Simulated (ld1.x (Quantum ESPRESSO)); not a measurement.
# Pseudopotential generation for Re: PAW, LDA (PW92)

Do these settings give a usable potential? It is generated, then checked for transferability, scattering, ghosts and hardness.

Program: ld1.x (Quantum ESPRESSO) 7.5. Reference atom: LDA (PW92), scalar-relativistic, spherical and spin-unpolarised. All values are calculated.

## 1. Settings

The settings as typed:

```
element                 : rhenium (Re, Z = 75)
type                    : PAW
frozen core             : [Xe]
valence charge          : 21
reference configuration : 4f14 5d5.5 6s1.5 6p0
partial waves           : 6s (bound): rcut 2.15, rcutus 2.40 bohr; 6s channel at -0.15 Ry: rcut 2.15, rcutus 2.40 bohr; 6p (bound, empty): rcut 3.20, rcutus 3.90 bohr; 6p channel at 2.1 Ry: rcut 3.20, rcutus 3.90 bohr; 5d (bound): rcut 2.30, rcutus 2.50 bohr; 5d channel at 0.65 Ry: rcut 2.30, rcutus 2.50 bohr; 4f (bound): rcut 0.80, rcutus 1.00 bohr; 4f channel at -2.7 Ry: rcut 0.80, rcutus 1.00 bohr
local potential         : all-electron potential smoothed inside 1.75 bohr (lloc = -1)
core correction         : not asked for
augmentation charge     : BESSEL, radius 0.75 bohr
```

An earlier all-electron run gives the scale for the radii.

All-electron outer shells of the reference configuration (LDA (PW92), scalar-relativistic, ld1.x):

| shell | level (eV) | outermost node (bohr) | outermost maximum (bohr) |
| --- | --- | --- | --- |
| 5s | -84.40 | 0.52 | 0.93 |
| 5p | -46.17 | 0.56 | 1.06 |
| 4f | -41.45 | – | 0.41 |
| 6s | -5.83 | 1.24 | 2.57 |
| 5d | -4.86 | 0.62 | 1.43 |
| 6p | -1.30 | 1.49 | 3.70 |

## 2. The generation run

File Re.in:

```
 &input
   title='Re', zed=75., rel=1, dft='PW', iswitch=3,
   config='[Xe] 4f14 5d5.5 6s1.5 6p0',
   nld=4, rlderiv=4.25, eminld=-5.0, emaxld=5.0, deld=0.02
 /
 &inputp
   pseudotype=3, lpaw=.true., tm=.true., lloc=-1, rcloc=1.75,
   nlcc=.false.,
   which_augfun='BESSEL', rmatch_augfun=0.75,
   file_pseudopw='Re.UPF', file_wfcaegen='ae.wfc', file_wfcncgen='nc.wfc', file_beta='beta', file_chi='chi', file_wfcusgen='us.wfc'
 /
8
6S  1  0   1.50   0.00  2.15  2.40  0.0
6S  1  0   0.00  -0.15  2.15  2.40  0.0
6P  2  1   0.00   0.00  3.20  3.90  0.0
6P  2  1   0.00   2.10  3.20  3.90  0.0
5D  3  2   5.50   0.00  2.30  2.50  0.0
5D  3  2   0.00   0.65  2.30  2.50  0.0
4F  4  3  14.00   0.00  0.80  1.00  0.0
4F  4  3   0.00  -2.70  0.80  1.00  0.0
 &test
   configts(1)='4f14 5d5.5 6s1.5 6p0'
 /
```

On the command line:

```sh
$ ld1.x < Re.in > Re.out
```

The output, Re.out (without the banner and most projector matrices):

```text
     Program LD1 v.7.5
     --------------------------- All-electron run ----------------------------

     Re
     scalar relativistic calculation

     atomic number is 75.00
     dft =PW   lsd =0 sic =0 latt =0  beta=0.20 tr2=1.0E-14
     Exchange-correlation= PW
                           (   1   4   0   0   0   0   0)
     mesh =1275 r(mesh) = 100.23444 a.u. xmin = -7.00 dx = 0.01250
     1 Ry =  13.60569312 eV, c = 137.03599908

     n l     nl                  e(Ry)          e(Ha)          e(eV)
     1 0     1S 1( 2.00)     -5262.9975     -2631.4988    -71606.7292
     2 0     2S 1( 2.00)      -912.5205      -456.2603    -12415.4744
     2 1     2P 1( 6.00)      -796.5968      -398.2984    -10838.2517
     3 0     3S 1( 2.00)      -211.1660      -105.5830     -2873.0600
     3 1     3P 1( 6.00)      -176.9913       -88.4956     -2408.0890
     4 0     4S 1( 2.00)       -43.9512       -21.9756      -597.9862
     4 1     4P 1( 6.00)       -32.7376       -16.3688      -445.4181
     3 2     3D 1(10.00)      -138.1943       -69.0972     -1880.2298
     5 0     5S 1( 2.00)        -6.2031        -3.1016       -84.3978
     5 1     5P 1( 6.00)        -3.3936        -1.6968       -46.1720
     4 2     4D 1(10.00)       -18.6708        -9.3354      -254.0290
     4 3     4F 1(14.00)        -3.0467        -1.5234       -41.4526
     5 2     5D 1( 5.50)        -0.3573        -0.1786        -4.8613
     6 0     6S 1( 1.50)        -0.4288        -0.2144        -5.8337
     6 1     6P 1( 0.00)        -0.0955        -0.0478        -1.2994

     final scf error:  4.5E-15 reached in  28 iterations

     Etot =  -33365.174136 Ry,  -16682.587068 Ha, -453956.320291 eV

     Ekin =   36869.410852 Ry,   18434.705426 Ha,  501633.889681 eV
     Encl =  -82622.287860 Ry,  -41311.143930 Ha,-1124133.493742 eV
     Eh   =   13029.343217 Ry,    6514.671609 Ha,  177273.245406 eV
     Exc  =    -641.640345 Ry,    -320.820173 Ha,   -8729.961636 eV

     normalization and overlap integrals

     s(1S/1S) =  1.000000  <r> =   0.0180  <r2> =    0.0004  r(max) =   0.0112
     s(2S/2S) =  1.000000  <r> =   0.0763  <r2> =    0.0069  r(max) =   0.0644
     s(2P/2P) =  1.000000  <r> =   0.0684  <r2> =    0.0057  r(max) =   0.0527
     s(3S/3S) =  1.000000  <r> =   0.1976  <r2> =    0.0446  r(max) =   0.1818
     s(3P/3P) =  1.000000  <r> =   0.1980  <r2> =    0.0455  r(max) =   0.1795
     s(4S/4S) =  1.000000  <r> =   0.4408  <r2> =    0.2194  r(max) =   0.4148
     s(4P/4P) =  1.000000  <r> =   0.4689  <r2> =    0.2501  r(max) =   0.4306
     s(3D/3D) =  1.000000  <r> =   0.1793  <r2> =    0.0377  r(max) =   0.1470
     s(5S/5S) =  1.000000  <r> =   1.0356  <r2> =    1.2053  r(max) =   0.9347
     s(5P/5P) =  1.000000  <r> =   1.2101  <r2> =    1.6620  r(max) =   1.0592
     s(4D/4D) =  1.000000  <r> =   0.5002  <r2> =    0.2899  r(max) =   0.4415
     s(4F/4F) =  1.000000  <r> =   0.5807  <r2> =    0.4197  r(max) =   0.4148
     s(5D/5D) =  1.000000  <r> =   1.9766  <r2> =    4.7918  r(max) =   1.4298
     s(6S/6S) =  1.000000  <r> =   3.1021  <r2> =   11.0171  r(max) =   2.5728
     s(6P/6P) =  1.000000  <r> =   4.7500  <r2> =   26.6022  r(max) =   3.6970

     ------------------------ End of All-electron run ------------------------

     --------------------- Generating PAW atomic setup --------------------

      Generating local potential from pseudized AE potential:
      Matching radius rcloc =   1.7500

      Local pseudo, rcloc= 1.746 Estimated cut-off energy=     8.26 Ry

      Computing core charge for PAW:

       r > 0.46 : true rho core
       r < 0.46 : rho core = a sin(br)/r    a= 144.25  b=   4.98

      Integrated core pseudo-charge :  30.27
      Wfc-us  6S rcutus= 2.417  Estimated cut-off energy=     7.41 Ry
      Wfc-us  6S rcutus= 2.417  Estimated cut-off energy=     7.76 Ry
      Wfc-us  6P rcutus= 3.887  Estimated cut-off energy=     4.99 Ry
      Wfc-us  6P rcutus= 3.887  Estimated cut-off energy=    11.06 Ry
      Wfc-us  5D rcutus= 2.478  Estimated cut-off energy=    18.98 Ry
      Wfc-us  5D rcutus= 2.478  Estimated cut-off energy=    30.87 Ry
      Wfc-us  4F rcutus= 1.008  Estimated cut-off energy=   158.73 Ry
      Wfc-us  4F rcutus= 1.008  Estimated cut-off energy=   163.69 Ry

     Required augmentation: BESSEL   radius:    0.750000
     Suggested rho cutoff for augmentation: 270.65 Ry

     Estimated PAW energy =-1043.086104 Ryd

     The PAW screened D coefficients
     0.70283     0.68097     0.00000     0.00000     0.00000     0.00000
     0.00000     0.00000
     0.68097     0.65984     0.00000     0.00000     0.00000     0.00000
     0.00000     0.00000
     0.00000     0.00000     0.28001     0.34674     0.00000     0.00000
     0.00000     0.00000
     0.00000     0.00000     0.34674     0.61340     0.00000     0.00000
     0.00000     0.00000
     0.00000     0.00000     0.00000     0.00000    -0.20643     0.01230
     0.00000     0.00000
     0.00000     0.00000     0.00000     0.00000     0.01230    -0.01714
     0.00000     0.00000
     0.00000     0.00000     0.00000     0.00000     0.00000     0.00000
    -9.83075    -5.04395
     0.00000     0.00000     0.00000     0.00000     0.00000     0.00000
    -5.04395    -2.59082

     The PAW descreened D coefficients (US)
    -1.58093    -1.56591     0.00000     0.00000     0.00000     0.00000
     0.00000     0.00000
    -1.56591    -1.54800     0.00000     0.00000     0.00000     0.00000
     0.00000     0.00000
     0.00000     0.00000    -3.67349    -2.62519     0.00000     0.00000
     0.00000     0.00000
     0.00000     0.00000    -2.62519    -2.13576     0.00000     0.00000
     0.00000     0.00000
     0.00000     0.00000     0.00000     0.00000     9.74746     3.97746
     0.00000     0.00000
     0.00000     0.00000     0.00000     0.00000     3.97746     0.25947
     0.00000     0.00000
     0.00000     0.00000     0.00000     0.00000     0.00000     0.00000
     5.61472     3.12618
     0.00000     0.00000     0.00000     0.00000     0.00000     0.00000
     3.12618     1.96443

     ------------------- End of pseudopotential generation -------------------

     [... the all-electron block is printed once more ...]


     Computing logarithmic derivative in   4.26858
     Computing logarithmic derivative in   4.26858
     Computing the partial wave expansion
     R is outside the sphere for l=    0 j= 0.00
     R is outside the sphere for l=    0 j= 0.00
     R is outside the sphere for l=    1 j= 0.00
     R is outside the sphere for l=    1 j= 0.00
     R is outside the sphere for l=    2 j= 0.00
     R is outside the sphere for l=    2 j= 0.00
     R is outside the sphere for l=    3 j= 0.00
     R is outside the sphere for l=    3 j= 0.00

     ---------------------- Testing the pseudopotential ----------------------

     Re
     scalar relativistic calculation

     atomic number is 75.00   valence charge is 21.00
     dft = SLA  PW   NOGX NOGC   lsd =0 sic =0 latt =0  beta=0.20 tr2=1.0E-14
     mesh =1275 r(mesh) = 100.23444 xmin = -7.00 dx = 0.01250

     n l     nl             e AE (Ry)        e PS (Ry)    De AE-PS (Ry)
     4 3     4F   1(14.00)       -3.04671       -3.04671        0.00000
     3 2     5D   1( 5.50)       -0.35730       -0.35730        0.00000
     1 0     6S   1( 1.50)       -0.42877       -0.42877        0.00000
     2 1     6P   1( 0.00)       -0.09551       -0.09551        0.00000

     eps = 4.9E-15  iter = 13

     Etot =  -33365.174136 Ry,  -16682.587068 Ha, -453956.320291 eV
     Etotps = -1043.086116 Ry,    -521.543058 Ha,  -14191.909591 eV

     Ekin =    1162.016411 Ry,     581.008205 Ha,   15810.038686 eV
     Encl =   -2006.295601 Ry,   -1003.147800 Ha,  -27297.042258 eV
     Ehrt =     442.833408 Ry,     221.416704 Ha,    6025.055452 eV
     Ecxc =    -641.640333 Ry,    -320.820167 Ha,   -8729.961472 eV

     ---------------------- End of pseudopotential test ----------------------
```

Wall time 1.7 s (1 thread of Neoverse-V1, shared host). This counts the later configuration tests of the new file too.

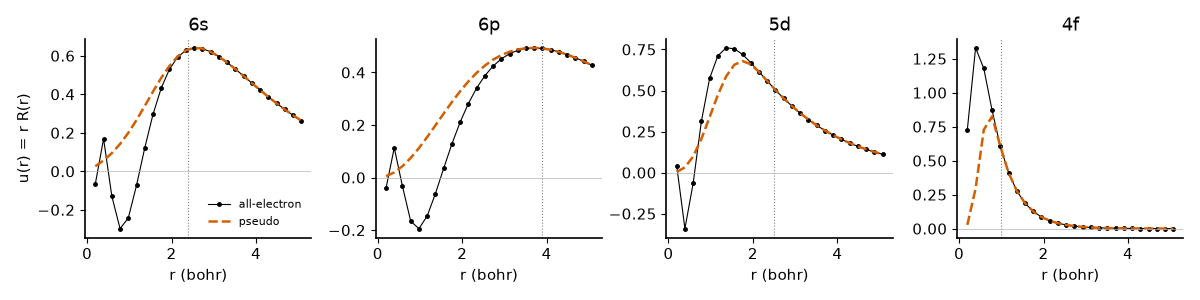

All-electron and pseudo partial waves (6s, 6p, 5d, 4f), with the matching radii dotted. The curves join 26 sampled radii, too few to resolve the innermost nodes.

## 3. Transferability test

File Re.test.in:

```
 &input
   title='Re', zed=75., rel=1, dft='PW', iswitch=2,
   config='[Xe] 4f14 5d5.5 6s1.5 6p0'
 /
 &test
   file_pseudo='Re.UPF', nconf=10,
   configts(1)='4f14 5d5.5 6s1.5 6p0',
   configts(2)='4f14 5d5 6s2 6p0',
   configts(3)='4f14 5d5 6s1 6p0',
   configts(4)='4f14 5d5 6s0 6p0',
   configts(5)='4f14 5d5 6s0 6p1',
   configts(6)='4f14 5d4 6s0 6p0',
   configts(7)='4f14 5d6 6s0 6p0',
   configts(8)='4f14 5d4 6s2 6p1',
   configts(9)='4f14 5d5.5 6s1.5 6p0', lsdts(9)=1,
   configts(10)='4f14 5d5 6s2 6p0', lsdts(10)=1
 /
```

On the command line:

```sh
$ ld1.x < Re.test.in > Re.test.out
```

Re.test.out, the pseudopotential blocks:

```text
     ---------------------- Testing the pseudopotential ----------------------

     Re
     scalar relativistic calculation

     atomic number is 75.00   valence charge is 21.00
     dft =SLA  PW   NOGX NOGC   lsd =0 sic =0 latt =0  beta=0.20 tr2=1.0E-14
     mesh =1275 r(mesh) = 100.23444 xmin = -7.00 dx = 0.01250

     n l     nl             e AE (Ry)        e PS (Ry)    De AE-PS (Ry)
     4 3     4F   1(14.00)       -3.04671       -3.04671        0.00000
     3 2     5D   1( 5.50)       -0.35730       -0.35730        0.00000
     1 0     6S   1( 1.50)       -0.42877       -0.42877        0.00000
     2 1     6P   1( 0.00)       -0.09551       -0.09551        0.00000

     eps = 5.0E-15  iter = 15

     Etot =  -33365.174136 Ry,  -16682.587068 Ha, -453956.320291 eV
     Etotps = -1043.086116 Ry,    -521.543058 Ha,  -14191.909591 eV

     Ekin =    1162.016411 Ry,     581.008205 Ha,   15810.038686 eV
     Encl =   -2006.295601 Ry,   -1003.147800 Ha,  -27297.042258 eV
     Ehrt =     442.833408 Ry,     221.416704 Ha,    6025.055452 eV
     Ecxc =    -641.640333 Ry,    -320.820167 Ha,   -8729.961472 eV

     ---------------------- End of pseudopotential test ----------------------
```

9 tests gave no usable energy difference (4f14 5d5 6s2 6p0; 4f14 5d5 6s1 6p0; 4f14 5d5 6s0 6p0; 4f14 5d5 6s0 6p1; others); the test run stopped with "negative rho".

## 4. Does it scatter like the atom?

Taken from the files of the generation run. The phase is arctan(r·u′/u) with u = r·R, unwrapped, with energies in Ry. A pole is an energy at which the radial function vanishes at the test radius. The pseudo phase is shifted by a multiple of π to meet the all-electron one at the reference energy. Levels narrower than the energy grid can be missing from the poles. Left out: d, where the overlap operator is not positive , so their phases aren't trusted. The last column is the largest difference on the grid between −1 and +1 Ry.

```tsv
channel	radius (bohr)	reference (Ry)	poles AE	poles PS	window around the reference with phases within 0.05 rad (Ry)	largest difference near zero (rad)
s	4.27	-0.43	-0.17, 2.62	-0.17, 2.58	below 3.8	0.007
p	4.27	-0.10	-3.39, 0.51, 3.54	0.37, 0.59, 3.54	-3.4 to 0.3	3.131
f	4.27	-3.05	1.59, 3.97	1.58, 3.96	below 2.5	0.004
```

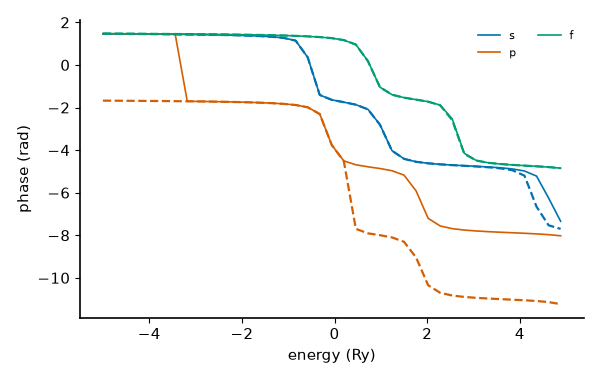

Phases by channel: all-electron solid, pseudo dashed.

## 5. Plane-wave convergence, by spherical Bessel functions

This step uses the generator's waves and projectors in a separate script. Basis: spherical Bessel functions vanishing at 20 bohr, q² up to the cutoff; potential fixed at the reference.

No cutoffs are read. The overlap operator is not positive in d (lowest eigenvalue -0.086), so the test is not defined there. Ghost test: ghost state, bound below the all-electron valence or empty levels of the same l: s at -79.0 eV (d not tested).

## 6. Outcome

```
                                                quantity                        value
                                                 cutoffs               not determined
                                            bound ghosts               s at -79.01 eV
                                     configuration tests  no usable energy difference
largest phase difference near zero energy, channels read                    3.131 rad
         lowest eigenvalue of the overlap (Bessel basis)                   -0.086 (d)
```

It has a bound ghost (s), a state that the atom doesn't have, and that rules the file out. The overlap operator is not positive definite in d, so a plane-wave run would break down once the basis is large enough. The test run broke off, so later configurations gave nothing; no test gave an energy difference. No cutoffs are read. Near zero energy the largest phase difference among the channels read is 3.13 rad, in the p channel. A step near π is an extra or missing state, not a misfit of shape.
